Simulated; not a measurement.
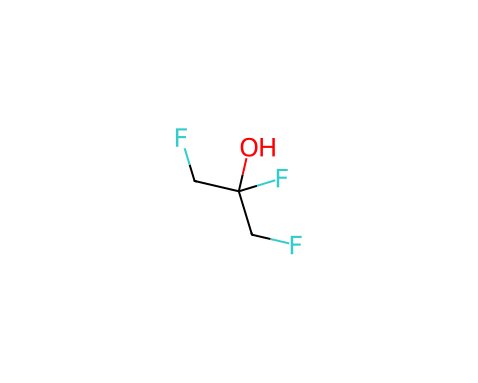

Structural formula above. Computed geometry: PBE-D4/def2-SVP optimisation. No frequency run is at hand to confirm it as a minimum.

What does the molecule look like in three dimensions?

It has 12 atoms: 3 carbon, 5 hydrogen, 3 fluorine and 1 oxygen (C₃H₅F₃O). SMILES: `OC(F)(CF)CF`. It has no ring. Among its groups: alcohol, C–F bond. The point group is C1. Coordination: 1 O bent; 3 C tetrahedral.

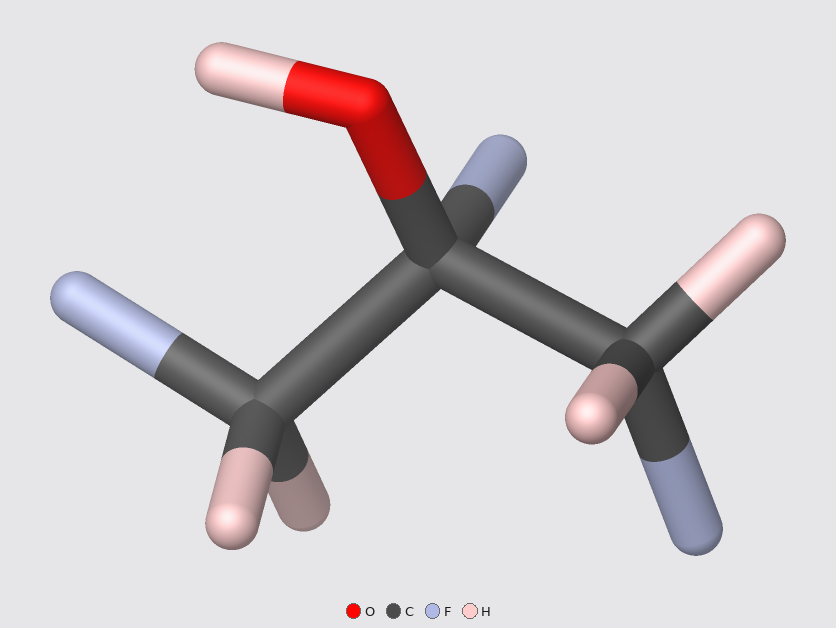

Cost: a run of the calculation behind this (12 atoms in its input) took 9.5 s of wall time on 4 threads of Arm Neoverse V2. The host was shared, and the program was a development build.
